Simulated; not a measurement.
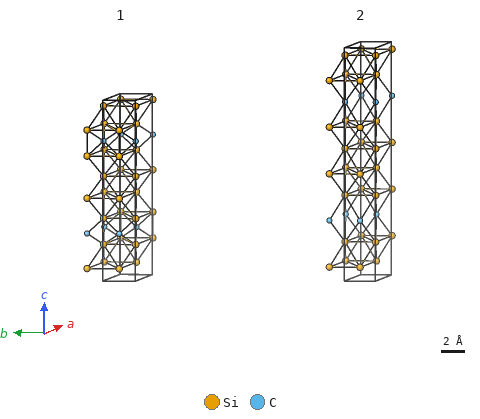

Two geometries of crystalline Si$_{4}$C (a generated structure, set up in P6_3/mmc) (coarse preliminary run), drawn at one scale. One is the start of a relaxation, the other its converged end. Style: ball-and-stick. Shown: the cell of the calculation, repeated 2 × 2 × 1 with one cell outlined, from a free direction.

Theory: DFT PBE, scalar-relativistic, plane waves, PAW. Settings: plane-wave cutoff 420 eV; k-point mesh 6 × 6 × 1; occupations gaussian; smearing width 0.1 eV; no spin polarisation; cell and atoms relaxed; force threshold 0.04 eV/Å; at most 70 steps.

Question: Which of the two is the end point?

Answer: Structure 1 is the relaxed one. The largest moves relative to the cell, 0.47 Å, are those of Si atoms. C stays in place. The volume changes by −14.5 %, with a = b 2.790 → 2.931 Å (+5.1 %), c 21.842 → 16.926 Å (−22.5 %). Among the contacts that change: Si–Si 4.368 → 2.437 Å, C–Si 2.714 → 2.085 Å, Si–Si 2.714 → 2.533 Å, Si–Si 2.790 → 2.931 Å. Among the angles between lasting bonds that change: Si–Si–Si 61.9° → 70.7°, Si–Si–Si 107.2° → 98.8°, Si–Si–Si 61.9° → 66.5°. The space group stays P6_3/mmc (No. 194). Over 18 accepted moves (21 points after the start) the energy falls by 7.977 eV per cell of the calculation. Largest force component: 1.5 eV/Å at the start, 0.011 eV/Å at the end. The pressure goes from −10.16 to 0.09 GPa. The line search rejected the trial steps at points 5, 8 of the run, counted from 0. At 1 point the geometry stayed and the basis and grid were re-selected for the new cell (energy shift of 3.8 meV per cell of the calculation at most each time). Cost: 41 s on 1 thread of Intel(R) Xeon(R) Platinum 8488C (Sapphire Rapids), with other jobs on the host, peak memory 0.45 GiB.

Limits of the set-up: the k-point mesh may be coarse for a cell with partly filled bands.
